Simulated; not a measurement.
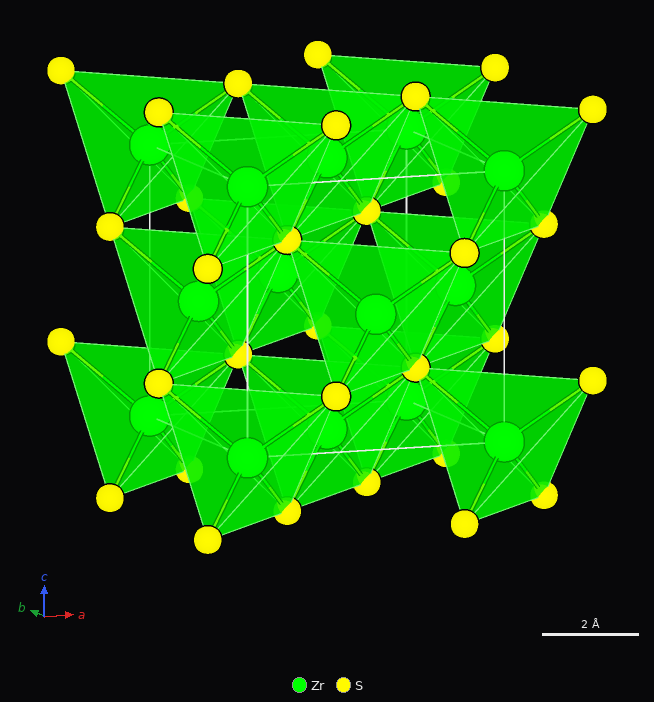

The input geometry (polyhedral view of the cell 4 times as large as that of the calculation, set on its symmetry axes, seen slightly off an axis; polyhedra are completed across the faces of the cell). An atom can appear more than once, as a periodic image.

**Single-point calculation of ZrS**

The run: single-point calculation of ZrS (F-43m, 2 atoms in the cell). Method and program: DFT, PBE, plane waves, PAW, no spin polarisation.

**What the program printed**
```
Engine: dft, aarch64-unknown-linux-gnu
Pseudopotentials: kind: paw
Pseudopotential: Zr, paw, valence charge 12, recommended cutoff 420 eV (normal), Zr.paw
Pseudopotential: S, paw, valence charge 6, recommended cutoff 420 eV (normal), S.paw
Functional definition: PBE
  parameter kappa = 0.804
  parameter beta = 0.06672455060314922
  exchange = pbe_x(kappa = kappa, mu = beta*pi^2/3)
  correlation = pbe_c(beta = beta)
Crystal: 2 atoms, lattice volume = 47.466 Å³
Basis set: ecut = 420 eV, 941 PW (Γ), exchange–correlation on 60×60×60 points (8 copies of the dense FFT grid, shifted against one another)
Bands: 13, of which v1, the nominal top of the filled ones, is band 9 counted from 1 (8 counted from 0)
Symmetry: 24 space group operations
Space group: F-43m (ITA 216), of the structure as read, at distance tolerance 3.6e-5 Å
k-points: 84 of 2197 (time reversal used)
Non-local potential: Zr, projectors of the file, l = 0: 3, l = 1: 2, l = 2: 2, l = 3: 2
Non-local potential: S, projectors of the file, l = 0: 2, l = 1: 2, l = 2: 2
PAW form: soft (Blöchl's): semilocal exchange-correlation on the pseudo side does not see the compensation charge
PAW one-centre angular grid: Zr, 590 points (default); XC on 64 Gauss nodes
PAW one-centre angular grid: S, 110 points (default); XC on 64 Gauss nodes
Initial density: superposition of atomic densities (neutral atoms: chi_scale 0, normalization atom), corrected by the library's trained network
Initial wavefunctions: pseudopotential atomic-orbital guess
Functional: x = pbe(κ = 0.804, μ = 0.2195149727645171), c = pbe(β = 0.06672455060314922)
SCF iter   1: F=—  HF=-5087.874928 eV  |F-HF|=—  |Δ(HF+E_count)|=         —  Δρ=3.79e-3  dr2=7.32e-3  ethr=1.77e-3  ⟨swp⟩=5.3  Hψ=6467  notcnv=0
preconditioner: auto → Kerker (q_TF=auto, 2.321 Å⁻¹)  [metal: Δε(μ)=0.028 eV  Ē_g=7.951 eV  σ=0.050 eV  W_gap=0.14  n_scr=14 (ndim 8)  ℏωp=17.0 eV  f_vac=0.000  D(μ)=2.48/eV (n_scr^D=14)]
SCF iter   2: F=—  HF=-5087.873291 eV  |F-HF|=—  |Δ(HF+E_count)|=   1.64e-3  Δρ=2.34e-3  dr2=3.24e-3  ethr=4.07e-5  ⟨swp⟩=1.2  Hψ=1797  notcnv=0
SCF iter   3: F=—  HF=-5087.873301 eV  |F-HF|=—  |Δ(HF+E_count)|=   1.01e-5  Δρ=4.31e-4  dr2=1.32e-4  ethr=1.80e-5  ⟨swp⟩=2.8  Hψ=1504  notcnv=0
SCF iter   4: F=—  HF=-5087.873321 eV  |F-HF|=—  |Δ(HF+E_count)|=   2.02e-5  Δρ=1.39e-4  dr2=8.42e-6  ethr=7.33e-7  ⟨swp⟩=2.2  Hψ=1332  notcnv=0
SCF iter   5: F=—  HF=-5087.873316 eV  |F-HF|=—  |Δ(HF+E_count)|=   5.45e-6  Δρ=1.96e-5  dr2=1.30e-7  ethr=4.68e-8  ⟨swp⟩=2.0  Hψ=1433  notcnv=0
SCF iter   6: F=-5087.873316 eV  HF=-5087.873316 eV  |F-HF|=1.37e-8  |Δ(HF+E_count)|=   1.83e-7  Δρ=4.48e-6  dr2=1.25e-8  ethr=5.56e-10  ⟨swp⟩=8.8  Hψ=7096  notcnv=0
SCF 1 converged in 6 iterations: F = -5087.873316 eV  dr2 = 1.25e-8
  greatest PAW one-centre occupation: 0.996 electrons in one spin orbital (limit 2), on the Zr atom at site 0 (counted from 0), in its partial waves of l = 0
```

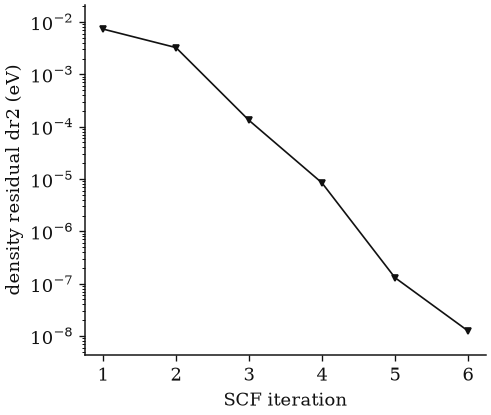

Convergence of the self-consistent field: density residual dr2 against the SCF iteration. The residual falls at every step.

```
NSCF: frozen V_eff on 57 k-points
SCF converged after 6 iterations
Free energy (F): -5087.873316 eV
Harris-Foulkes:  -5087.873316 eV  (|F-HF|=1.37e-8)
Internal energy: -5087.853793 eV  (E = F + TS)
E sigma→0 (E₀):  -5087.863554 eV
Entropy (-TS):   -0.019523 eV (-9.761 meV/atom)
Fermi energy:    10.206898 eV
--- Per-component energies (eV) ---
  E_band       = -144.373411
  E_kinetic    = 442.480960
  E_local      = -962.092411  (includes V_loc(G=0)·N_el)
  E_nonlocal   = 108.326763
  E_hartree    = 315.765059
  E_xc         = -259.288807
  E_vxc        = -279.117672  (∫ρ·V_xc dr)
  E_paw        = -3554.581336  (= ΣΔE_a)
  E_vpaw       = -85.502888  (= ΣTr[D̂ρ^β])
  E_aug_tail   = 0.000026  (compensation charges beyond the density's cutoff)
  E_ewald      = -1178.464047
  E_smearing   = -0.019523  (= −TS)
  E_closure    = -0.000000  (closes the sum)
  Σ components = -5087.873316   (vs F -5087.873316, Δ=0.00e0)
--- Forces (eV/Å), atoms counted from 1 ---
  atom   1  Zr     0.00000000    -0.00000000     0.00000000
  atom   2  S     -0.00000000     0.00000000    -0.00000000
  max |Σ_I F_I| component: 2.45e-16 eV/Å
--- Stress (GPa, compression-positive) ---
       -0.001558       0.000000      -0.000000
        0.000000      -0.001558      -0.000000
       -0.000000      -0.000000      -0.001558
  P = ⅓ Tr σ = -0.0016 GPa (-0.016 kbar)
--- Band table (eV; the first three rows and the last of 84) ---
  k-point 0: bands = ["-39.5528", "-17.6071", "-17.6071", "-17.6071", "-4.6129", "4.8273", "4.8273", "4.8273", "10.2713", "10.4766", "10.4766", "14.3319", "14.3319"]
  k-point 1: bands = ["-39.5524", "-17.6161", "-17.6083", "-17.6083", "-4.5788", "4.7589", "4.8519", "4.8519", "10.4342", "10.4342", "10.4800", "14.1919", "14.3915"]
  k-point 2: bands = ["-39.5511", "-17.6409", "-17.6115", "-17.6115", "-4.4849", "4.6030", "4.9185", "4.9185", "10.3527", "10.3527", "11.0097", "13.8443", "14.4482"]
  k-point 83: bands = ["-39.5422", "-17.7406", "-17.6805", "-17.6553", "-3.8473", "4.5825", "4.9093", "5.7822", "8.7971", "10.1014", "11.4957", "12.3724", "13.4499"]
--- Löwdin populations: 2 sites ---
  site symbol       q [e]
     0     Zr     11.6377
     1      S      6.1893
  spilling = 0.009612 (of n_electrons = 18.000000)
```

**File rho_z.tsv**
```
# z_ang	rho[e/angstrom^3]
# format = dft-planar-average/11
# lattice	0.000000000	2.873766798	2.873766798
# lattice	2.873766798	0.000000000	2.873766798
# lattice	2.873766798	2.873766798	0.000000000
# sites	2
# site	40	0.000000000	0.000000000	0.000000000
# site	16	1.436883399	1.436883399	1.436883399
0.000000	7.197196e-1
0.135471	7.454909e-1
0.270941	7.534795e-1
0.406412	7.328256e-1
0.541883	6.788751e-1
0.677353	5.998105e-1
0.812824	5.132807e-1
0.948295	4.368078e-1
1.083765	3.799344e-1
1.219236	3.421908e-1
1.354707	3.160612e-1
1.490177	2.925224e-1
1.625648	2.658026e-1
1.761119	2.348455e-1
1.896589	2.020392e-1
2.032060	1.709989e-1
2.167531	1.446254e-1
2.303001	1.243048e-1
2.438472	1.103942e-1
2.573943	1.031947e-1
2.709413	1.038298e-1
2.844884	1.152223e-1
2.980355	1.425604e-1
3.115825	1.917172e-1
3.251296	2.655606e-1
3.386767	3.599344e-1
3.522237	4.623001e-1
3.657708	5.561460e-1
3.793179	6.297942e-1
3.928649	6.822449e-1
```

**File v_z.tsv**
```
# z_ang	v_es[eV]	v_tot[eV]
# format = dft-planar-average/11
# xc	pbe
# density_cutoff_ev	1680
# datasets	Zr=:simpson_from_first_knot:soft	S=:simpson_from_first_knot:soft
# lattice	0.000000000	2.873766798	2.873766798
# lattice	2.873766798	0.000000000	2.873766798
# lattice	2.873766798	2.873766798	0.000000000
# sites	2
# site	40	0.000000000	0.000000000	0.000000000
# site	16	1.436883399	1.436883399	1.436883399
0.000000	-2.537264e0	-1.467218e1
0.135471	-3.197564e0	-1.560094e1
0.270941	-3.599814e0	-1.613505e1
0.406412	-3.590284e0	-1.613452e1
0.541883	-3.050070e0	-1.551448e1
0.677353	-2.023900e0	-1.432866e1
0.812824	-7.144593e-1	-1.275828e1
0.948295	6.378732e-1	-1.103293e1
1.083765	1.871050e0	-9.337527e0
1.219236	2.983870e0	-7.703060e0
1.354707	4.086144e0	-6.057731e0
1.490177	5.295826e0	-4.330870e0
1.625648	6.676742e0	-2.500018e0
1.761119	8.153616e0	-6.443703e-1
1.896589	9.515156e0	1.078913e0
2.032060	1.054378e1	2.466851e0
2.167531	1.115035e1	3.391137e0
2.303001	1.139257e1	3.905153e0
2.438472	1.135462e1	4.053822e0
2.573943	1.107053e1	3.844352e0
2.709413	1.055709e1	3.369127e0
2.844884	9.811411e0	2.577454e0
2.980355	8.808808e0	1.290188e0
3.115825	7.500082e0	-5.229475e-1
3.251296	5.903066e0	-2.746882e0
3.386767	4.147348e0	-5.202752e0
3.522237	2.395082e0	-7.656763e0
3.657708	7.874641e-1	-9.915442e0
3.793179	-5.848638e-1	-1.186483e1
3.928649	-1.680979e0	-1.343787e1
```

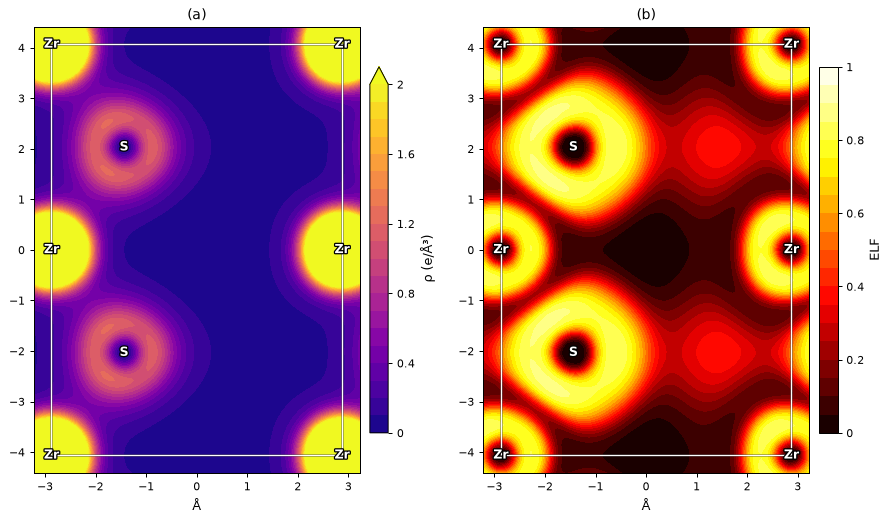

(a) valence pseudo-density; (b) electron localisation function on the (011) plane of the conventional cell. The section cuts through Zr and S sites. Zr–S (2.49 Å): ρ at the midpoint is about 0.48 e/Å³; the ELF is about 0.35 at the midpoint; no shared pair; the contact is polar. Away from the nuclei the density in this plane falls to 0.02 e/Å³ at its lowest. The strong features right at Zr lie inside the PAW spheres (semicore, d or f shells) and say nothing about bonding. In a PAW calculation such maps are meaningful between the atoms, not at the nuclei.

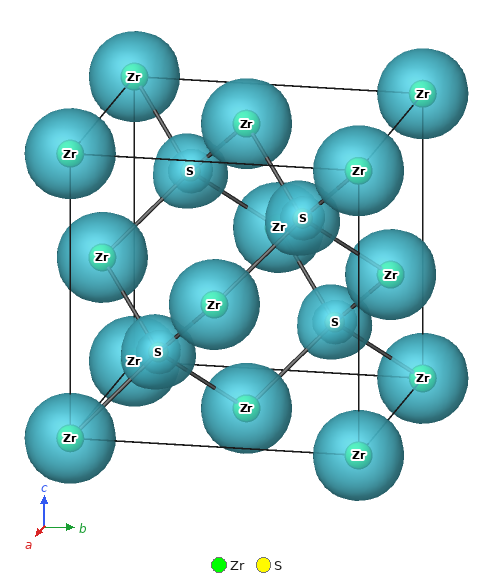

Isosurface of the valence pseudo-density at 1 e/Å³ (cyan), seen slightly off an axis. Sticks mark near contacts. The outline is the cell set on symmetry axes. At this value the density breaks into separate islands; it holds about 50 % of the electrons treated as valence (semicore included). It is pinched off along the Zr–S (2.49 Å) contacts. On the grid the lowest density along these lines, outside the cores, is 0.48 e/Å³ (Zr–S, 2.49 Å).

The run was set up as follows.

**Input file**
```yaml
crystal:
  lattice:
    - [0.0, 2.8737667976, 2.8737667976]
    - [2.8737667976, 0.0, 2.8737667976]
    - [2.8737667976, 2.8737667976, 0.0]
  atoms:
    - { symbol: Zr, position: [0.0, 0.0, 0.0] }
    - { symbol: S, position: [0.25, 0.25, 0.25] }
kpoints:
  mp_grid: { grid: [13, 13, 13] }
  band_path:
    path:
      - [0.0, 0.0, 0.0]
      - [-0.5, -0.5, 0.0]
      - [-0.375, -0.375, 0.25]
      - [-0.375, 0.0, 0.375]
      - [0.0, 0.0, 0.0]
      - [0.0, 0.0, 0.5]
      - [-0.5, -0.25, 0.25]
      - [-0.5, -0.5, 0.0]
    npoints: 8
scf:
  occupations: { method: fermi_dirac, width: 0.05 }
  algorithm: density_mixing
hamiltonian:
  xc: pbe
  pseudopotentials: { kind: paw }
output:
  forces: true
  stress: true
  eigenvalues: true
  populations: true
  write_density: true
  write_potential: true
  elf: true
  volumetric_format: npy
basis:
  xc_grid: 2
```

Launched with:
```bash
dft run input.yaml --threads 1 --pin off --max-ram 2048MiB --backend cpu --events-out ev --progress --plain --runs-dir out
```

**Key numbers**

- outcome: converged
- space group (tolerance 0.01 Å): F-43m (216)
- electrons treated: 18
- free energy: −5087.8733 eV
- Fermi energy: 10.207 eV
- pressure: 0.00 GPa
- largest force (length of the vector): under 0.001 eV/Å
- hardware: 1 thread of Arm Neoverse V1, 112 GiB of memory available, shared host
- wall time: 8.8 s
- peak memory: 0.36 GiB

**Remarks**

Settings chosen away from the usual ones: scf.algorithm = "density_mixing", basis.xc_grid = 2.
